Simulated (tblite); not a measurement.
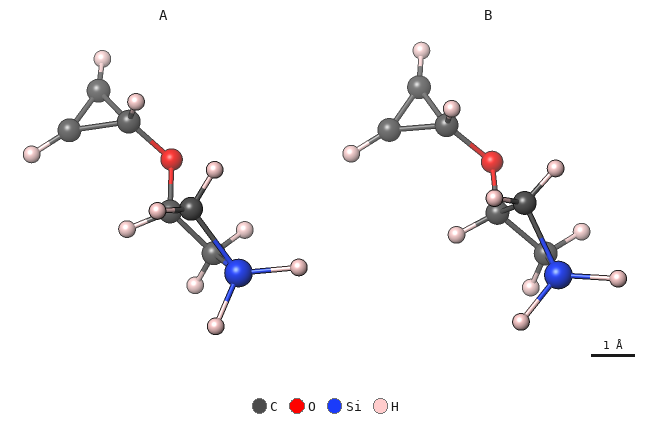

Two geometries of C6H10OSi, drawn at one scale. One is the start of a relaxation, the other its converged end. A ball-and-stick model, seen from a free direction.

Level of theory: tblite, GFN2-xTB geometry optimisation, gas phase. 

Question: Which of the two is the end point?

Answer: Structure A is the relaxed one. The energy falls by 0.528 eV in 97 geometry steps. The largest move after the best rigid fit is that of an H atom, 0.48 Å. By element the largest moves are H 0.48 Å, C 0.27 Å, O 0.20 Å, Si 0.14 Å. Among the contacts that change: C–C 1.432 → 1.499 Å, C–O 1.460 → 1.400 Å, C–C 1.575 → 1.538 Å, C–Si 1.874 → 1.908 Å. Bond angles that change, for instance: C–C–H 114.2° → 120.8°, C–C–H 115.4° → 110.1°, C–C–H 114.2° → 109.2°. The run took 0.77 s on 1 thread of Intel(R) Xeon(R) Platinum 8488C (shared host).
